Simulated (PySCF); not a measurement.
EPR calculation, with input and output: CH5O4Si

- system: CH5O4Si, multiplicity 2
- method: UKS BHandHLYP, IGLO-III on C O Si, pcH-1 on H, non-relativistic, mean-field spin-orbit, GIAO (PySCF 2.14.0)

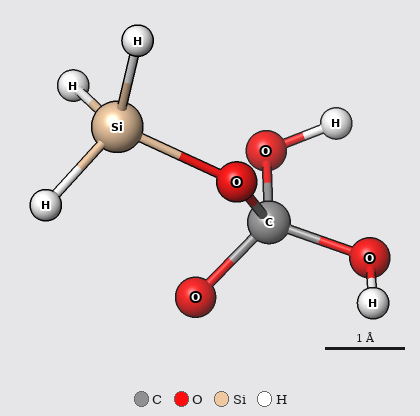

**Figure 1.** The structure as given in the input (ball-and-stick view, seen at a tilt). Bond lengths as drawn: C–O 1.35 to 1.40 Å, H–O 0.96 to 0.97 Å, H–Si 1.49 Å and O–Si 1.70 Å.

## Input
```
{"job": {"kind": "epr", "xc": "BHandHLYP"}, "charge": 0, "multiplicity": 2}
C      0.169554     0.234046     0.952128
O      0.567761    -0.308663    -0.276594
Si    -0.299348    -0.108914    -1.729128
O     -1.072513    -0.167923     1.349258
O      1.062882    -0.145773     1.919493
O      0.167308     1.554615     0.650406
H      0.300949     0.995821    -2.525322
H     -1.733369     0.156700    -1.443428
H     -0.127297    -1.398433    -2.451716
H     -0.952516    -0.900579     1.966072
H      1.949392     0.060477     1.598941
```

The first line tells a small driver script what to run in PySCF; the rest is the geometry in Å.

Launched with:
```bash
OMP_NUM_THREADS=1 python <driver script> task.json out
```

## Output
```
UKS, coarse grid
  cycle   1  E = -631.03394185  |g| = 8.83e-01
  cycle   2  E = -630.67407060  |g| = 1.35e+00
  cycle   3  E = -631.41475133  |g| = 2.36e-01
  cycle   4  E = -631.43591198  |g| = 2.03e-01
  cycle   5  E = -631.45286371  |g| = 6.16e-02
  cycle   6  E = -631.45628829  |g| = 3.75e-02
  cycle   7  E = -631.45752379  |g| = 1.23e-02
  cycle   8  E = -631.45789283  |g| = 7.06e-03
  cycle   9  E = -631.45801430  |g| = 3.77e-03
  cycle  10  E = -631.45805233  |g| = 2.17e-03
  cycle  11  E = -631.45807601  |g| = 1.73e-03
  cycle  12  E = -631.45809952  |g| = 1.47e-03
  cycle  13  E = -631.45812329  |g| = 1.32e-03
  cycle  14  E = -631.45814317  |g| = 1.15e-03
  cycle  15  E = -631.45817134  |g| = 7.24e-04
  cycle  16  E = -631.45818693  |g| = 3.74e-04
  cycle  17  E = -631.45818867  |g| = 2.12e-04
UKS, final grid
  cycle   1  E = -631.45817474  |g| = 2.18e-04
  cycle   2  E = -631.45817475  |g| = 2.92e-04
  cycle   3  E = -631.45817479  |g| = 6.32e-05
  cycle   4  E = -631.45817481  |g| = 5.86e-05
  cycle   5  E = -631.45817483  |g| = 4.68e-05
  cycle   6  E = -631.45817487  |g| = 3.90e-05
  cycle   7  E = -631.45817489  |g| = 2.98e-05
  cycle   8  E = -631.45817492  |g| = 1.71e-05
  cycle   9  E = -631.45817492  |g| = 9.70e-06
E = -631.45817492 Eh   <S^2> = 0.7561 (exact 0.7500)
g shifts (ppm)      1          2          3
  rmc          -331       -331       -331
  gc              5         80         53
  oz_so         355       4080      33832
  total          28       3828      33554
hyperfine (MHz)  atom isotope    a_iso     a_fc   dipolar eigenvalues
    0   13C     -36.82     -36.82     -4.06     -3.63      7.69
    1   17O     -19.30     -19.30    -46.57     22.99     23.59
    2  29Si       1.10       1.10     -0.85      0.18      0.68
    3   17O      -2.16      -2.16     -5.86      2.58      3.28
    4   17O       1.80       1.80     -2.55      0.87      1.69
    5   17O     -69.55     -69.55   -272.40    135.27    137.13
    6    1H      -4.18      -4.18     -2.82     -2.10      4.93
    7    1H      -0.90      -0.90     -2.62     -2.05      4.67
    8    1H       0.64       0.64     -1.49     -1.17      2.66
    9    1H      -1.26      -1.26     -3.28     -2.53      5.81
   10    1H      -0.88      -0.88     -4.35     -3.57      7.92
```

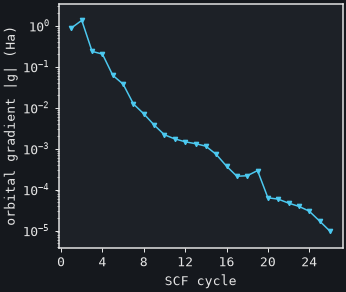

**Figure 2.** Convergence of the self-consistent field: orbital gradient |g| against the SCF cycle. All cycles printed in the log are drawn one after another.

## Results in brief

| quantity | value |
| --- | --- |
| outcome | converged |
| total energy | −631.458175 hartree |
| ⟨S²⟩ | 0.756 |
| isotropic g | 2.0148 |
| hardware | 1 CPU thread, shared host |
| wall time | 41 s |
| peak memory | 1.1 GiB |

## Notes

Checks after the run noted: orbitally degenerate or nearly so: second-order g, spin-orbit hyperfine and D do not apply.

Hardware used: one thread of Intel Xeon 6975P-C. The machine was shared with other jobs.
